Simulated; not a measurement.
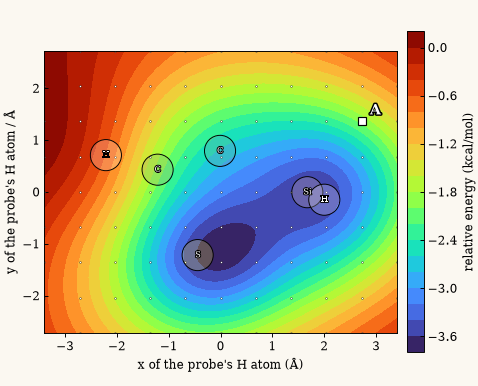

C₂H₂SSi (SMILES C1=CS[SiH]=1) with the probe H2O. The probe is moved over a plane parallel to the molecule's main plane, 3.01 Å above it. First axis: x of the probe's H atom. Second axis: y of the probe's H atom. Nothing is relaxed (molecule and probe rigid, the probe upright with H nearest the plane). Grid: 11 × 9 points. Points are written as (first, second). Energies: kcal/mol, counted from molecule and probe far apart, each relaxed in its own basis (no counterpoise correction). All numbers below come from RKS PBE-D4/def2-SVPD.

In the figure: filled contours, dots at the grid points, labelled circles for the molecule's atoms, projected on the plane, the point A. Between grid points the surface is interpolated.

### Which way does the force act at A, and how strong is it?

A, at (2.72 Å, 1.36 Å), is not a stationary point. The computed force is 0.061 eV/Å in the plane, pointing down and left in the picture (components −0.032 and −0.052 eV/Å).

The run behind this (9 atoms in its input) needed 10 min of wall time on one thread of Arm Neoverse V2. Launch command: `dft run input.yaml --threads 1 --pin off --max-ram 2560MiB --backend cpu --events-out ev --progress --plain --runs-dir out`. The host was shared, so the time is rough. The program was a development build.
